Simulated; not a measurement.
# Single-point calculation, with input and output: SnGeTe$_{2}$

SnGeTe$_{2}$ (4 atoms in the cell), computed with DFT, PBE0, plane waves, PAW.

The structure was built on a prototype by a generator; it need not be a known phase. The run did not end well. The geometry comes from this level: r2SCAN. Figures and captions count atoms from 1; the log counts them from 0 in places.

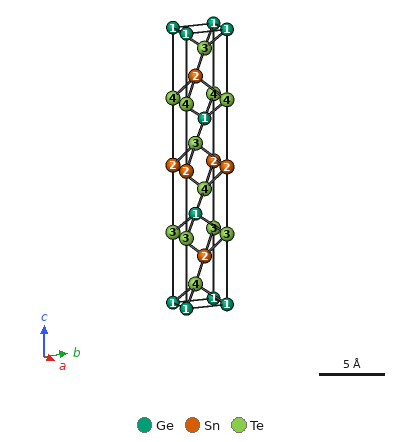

**Figure 1.** The input geometry (ball-and-stick view of the cell 3 times as large as that of the calculation, set on its symmetry axes, seen at an oblique angle; atoms are numbered from 1 in the order of the input). An atom can appear more than once, as a periodic image. Near neighbours in the periodic cell (some may lie outside the picture): Ge has 6 Te at 3.02 Å; Sn has 6 Te at 3.16 Å; Te has 3 Ge at 3.02 Å and 3 Sn at 3.16 Å.

## The input
```yaml
crystal:
  lattice:
    - [2.1809661036, 1.259181367, 7.1479258112]
    - [-2.1809661036, 1.259181367, 7.1479258112]
    - [0.0, -2.518362734, 7.1479258112]
  atoms:
    - { symbol: Ge, position: [1.0, 0.0, 0.0] }
    - { symbol: Sn, position: [0.5, 0.5, 0.5] }
    - { symbol: Te, position: [0.255792495, 0.255792495, 0.255792495] }
    - { symbol: Te, position: [0.744207505, 0.744207505, 0.744207505] }
kpoints:
  mp_grid: { grid: [6, 6, 6] }
  band_path:
    path:
      - [0.0, 0.0, 0.0]
      - [0.5, 0.5, 0.5]
      - [0.8126450124, 0.1873549876, 0.5]
      - [0.5, -0.1873549876, 0.1873549876]
      - [0.5, 0.0, 0.0]
      - [0.3436774938, -0.3436774938, 0.0]
      - [0.6563225062, 0.0, 0.3436774938]
      - [0.5, 0.0, 0.5]
      - [0.0, 0.5, 0.5]
    npoints: 1
hamiltonian:
  xc: pbe0
scf:
  occupations: { method: fixed }
  n_extra_bands: 5
output:
  forces: true
  stress: true
  eigenvalues: true
```

Command:
```bash
dft run input.yaml --threads 2 --pin off --max-ram 2211MiB --backend cpu --events-out ev --progress --plain --runs-dir out
```

## What the program printed
```
Warning: output.stress: scf.convergence.dr2_threshold = 1e-7 eV (the SCF's general default) is looser than the 4e-10 eV advised for a printed stress (1e-10 eV for each atom of the cell: 4). What an SCF threshold leaves in a stress goes as its square root, and in the free energy as the threshold itself, and one threshold admits the most on a small cell: of the crystals measured, under no hybrid functional and no lock of the moments, on runs that ended without the residual-converged pass, on stresses that held no estimate of that error, the worst erred by over 100 MPa in a component at 1e-7 eV an atom and by under 5 at 1e-10. Set scf.convergence.dr2_threshold to 4e-10 eV or tighter. The threshold is an SCF's pass mark: one that does not reach it within its budget of iterations ends unconverged, or closes short of it on a stop that the run arms, and scf.convergence.dr2_threshold's page says what that costs each kind of run
Warning: output.stress: scf.exx.energy_threshold = 1e-6 eV is looser than the 4e-8 eV advised for a stress under a hybrid functional (1e-8 eV for each atom of the cell: 4). Every SCF of the exchange loop can meet its threshold on dr2 while the loop round them stops early: no threshold on dr2 bounds what that leaves in the stress. Set scf.exx.energy_threshold to 4e-8 eV or tighter. The threshold is the loop's pass mark: a loop that does not reach it within its budget of cycles ends unconverged, and scf.exx.energy_threshold's page has the law
basis.fft_grid_basis auto: the FFT boxes are laid along the combinations [[1, 0, -1], [0, 1, -1], [0, 0, 1]] of the cell's own vectors, 4.362, 4.362 and 7.579 Å long. The dense box has 30×30×54 points. Along the cell's own vectors, as sized, it would have 54×54×54, 3.24 times as many. Of the 12 symmetry operations that the crystal satisfies within crystal.symmetry.tolerance (time reversal apart; of a slab, those that keep its plane) the dense box along the cell's own vectors carries 12, and the one as laid loses 8 of those. basis.fft_grid_basis: typed keeps the cell's own vectors: state it where this run's energies or levels are differenced outside the engine with another run's, or held beside a run that keeps those vectors.
scf.n_extra_bands = 5 over 30 filled bands (N_el = 60.0): the run solves 35 bands
Engine: dft, x86_64-unknown-linux-gnu
Pseudopotentials: kind: paw
Pseudopotential: Ge, paw, valence charge 14, recommended cutoff 420 eV (normal), Ge.paw
Pseudopotential: Sn, paw, valence charge 14, recommended cutoff 420 eV (normal), Sn.paw
Pseudopotential: Te, paw, valence charge 16, recommended cutoff 420 eV (normal), Te.paw
Functional definition: PBE0
  parameter a = 0.25
  parameter kappa = 0.804
  parameter beta = 0.06672455060314922
  exchange = (1 - a)*pbe_x(kappa = kappa, mu = beta*pi^2/3) + a*exact_x
  correlation = pbe_c(beta = beta)
davidson cushion auto → on  (no smearing: the cushion is to keep the highest requested band from converging to the state above it; pin scf.eigensolver.cushion to override)
Crystal: 4 atoms, lattice volume = 117.779 Å³
Basis set: ecut = 420 eV, 2297 PW (Γ), FFT grids on a1−a3, a2−a3, a3, exchange–correlation on 60×60×108 points (8 copies of the dense FFT grid, shifted against one another)
Bands: 35, of which v1, the nominal top of the filled ones, is band 30 counted from 1 (29 counted from 0)
Symmetry: 12 space group operations
Space group: R-3m (ITA 166), of the structure as read, at distance tolerance 4.9e-5 Å
k-points: 32 of 216
Non-local potential: Ge, projectors of the file, l = 0: 2, l = 1: 2, l = 2: 3, l = 3: 1
Non-local potential: Sn, projectors of the file, l = 0: 2, l = 1: 2, l = 2: 2, l = 3: 2
Non-local potential: Te, projectors of the file, l = 0: 2, l = 1: 2, l = 2: 2, l = 3: 2
PAW form: soft (Blöchl's): semilocal exchange-correlation on the pseudo side does not see the compensation charge
PAW frozen core: Ge, regenerated for the run's functional, and the local potential with it (the file was generated under x = pbe(κ = 0.804, μ = 0.2195149727645171), c = pbe(β = 0.06672455060314922))
PAW frozen core: Sn, regenerated for the run's functional, and the local potential with it (the file was generated under x = pbe(κ = 0.804, μ = 0.2195149727645171), c = pbe(β = 0.06672455060314922))
PAW frozen core: Te, regenerated for the run's functional, and the local potential with it (the file was generated under x = pbe(κ = 0.804, μ = 0.2195149727645171), c = pbe(β = 0.06672455060314922))
PAW one-centre angular grid: Ge, 590 points (default); XC on 64 Gauss nodes
PAW one-centre angular grid: Sn, 590 points (default); XC on 64 Gauss nodes
PAW one-centre angular grid: Te, 590 points (default); XC on 64 Gauss nodes
Initial density: superposition of atomic densities (neutral atoms: chi_scale 0, normalization atom), corrected by the library's trained network
Initial wavefunctions: pseudopotential atomic-orbital guess
Functional: x = pbe(κ = 0.804, μ = 0.2195149727645171), c = pbe(β = 0.06672455060314922), warm-up for x = 0.75 pbe(κ = 0.804, μ = 0.2195149727645171) + 0.25 exact, c = pbe(β = 0.06672455060314922)
SCF iter   1: F=—  HF=-24279.800664 eV  |F-HF|=—  |Δ(HF+E_count)|=         —  Δρ=9.91e-4  dr2=1.45e-3  ethr=1.77e-3  ⟨swp⟩=7.3  Hψ=4495  notcnv=0
preconditioner: auto → none  [insulator: Δε(μ)=0.233 eV  Ē_g=7.788 eV  n_scr=28 (ndim 8)  ℏωp=15.3 eV  f_vac=0.008]
SCF iter   2: F=—  HF=-24279.801899 eV  |F-HF|=—  |Δ(HF+E_count)|=   1.24e-3  Δρ=4.19e-4  dr2=2.27e-4  ethr=2.42e-6  ⟨swp⟩=5.2  Hψ=4011  notcnv=0  defer=7
SCF iter   3: F=—  HF=-24279.801996 eV  |F-HF|=—  |Δ(HF+E_count)|=   9.74e-5  Δρ=2.62e-4  dr2=1.56e-4  ethr=3.79e-7  ⟨swp⟩=4.2  Hψ=3073  notcnv=0  defer=2
SCF iter   4: F=—  HF=-24279.802032 eV  |F-HF|=—  |Δ(HF+E_count)|=   3.59e-5  Δρ=1.42e-4  dr2=8.03e-5  ethr=2.60e-7  ⟨swp⟩=4.0  Hψ=2841  notcnv=0
iter 5 solved again at ethr=5.65e-9 eV; its pass at ethr=1.34e-7 eV (dr2=3.39e-6 eV) is discarded
SCF iter   5: F=-24279.802032 eV  HF=-24279.802032 eV  |F-HF|=7.65e-9  |Δ(HF+E_count)|=   3.86e-7  Δρ=4.78e-5  dr2=3.21e-6  ethr=5.65e-9  ⟨swp⟩=3.2  Hψ=5278  notcnv=0
SCF 1 stopped early in 5 iterations: F = -24279.802032 eV  dr2 = 3.21e-6
```

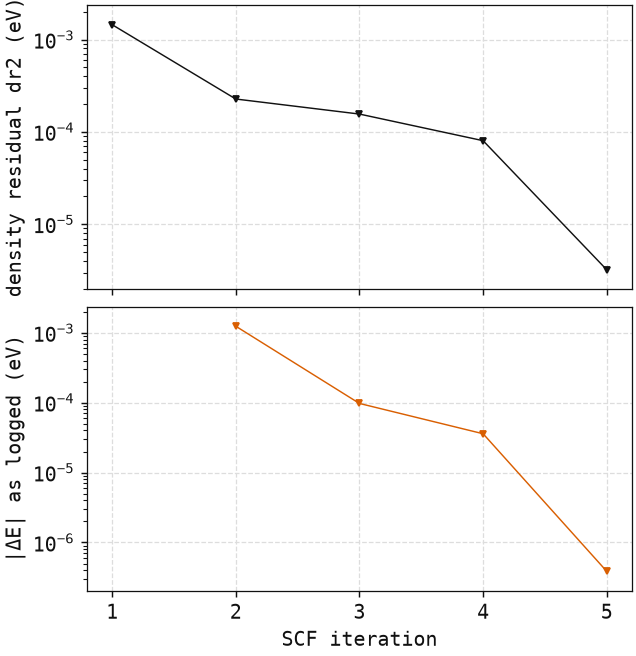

**Figure 2.** Convergence of the self-consistent field: density residual dr2 and size of the energy change against the SCF iteration. The run ended after 5 iterations.

```
  greatest PAW one-centre occupation: 0.998 electrons in one spin orbital (limit 2), on the Ge atom at site 0 (counted from 0), in its partial waves of l = 2
```

## What the run reported

| quantity | value |
| --- | --- |
| outcome | stopped at the time limit |
| space group (tolerance 0.01 Å) | R-3m (166) |
| hardware | 2 threads of AMD EPYC (Zen 3), 32 GiB of memory available, shared host |
| wall time | 63 s (CPU time 99 s) |
| peak memory | 1.6 GiB |

## Diagnosis

The run was cut off by its time limit, so the output is incomplete. Warnings of the run: the exchange loop's threshold is looser than advised for the stress; the SCF threshold is looser than advised for the printed stress.
